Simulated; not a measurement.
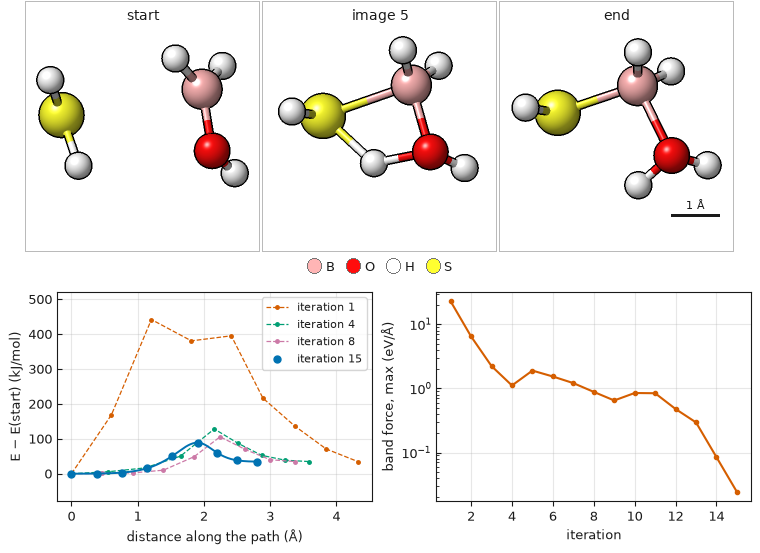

A search for the minimum-energy path of BH5SO, made up at the start of BH₃O and H2S by the nudged elastic band. Images are numbered from 0 (start) to 8 (end). The plot follows the band through its iterations. The picture is a ball-and-stick view, seen at a tilt.

These are results of an electronic-structure code, RKS B3LYP-D4/def2-SVP, not measurements. Set-up: 7 movable images; climbing image; force threshold 0.05 eV/Å; iteration limit 60; starting path through a guess of the saddle point.

Q: Judge this run.

A: The result is final at these settings. The band converged in 15 iterations. The largest component of the band force went from 23 to 0.024 eV/Å. The climbing image converged on the top of the path. Its vibrational analysis gives one imaginary mode (1165i cm⁻¹), as a transition state must have. The first iteration put the highest image at 441.9 kJ/mol. The highest point, image 5, lies 89.2 kJ/mol above the start and 54.3 kJ/mol above the end; the end is at +34.9 kJ/mol relative to the start.

Limits of the set-up: the start holds two separate molecules, 2.8 Å apart at their closest, whose relative position is a soft coordinate.

The run took 2.7 min on 1 thread of Intel(R) Xeon(R) Platinum 8488C (Sapphire Rapids), with other jobs on the host, peak memory 0.15 GiB.
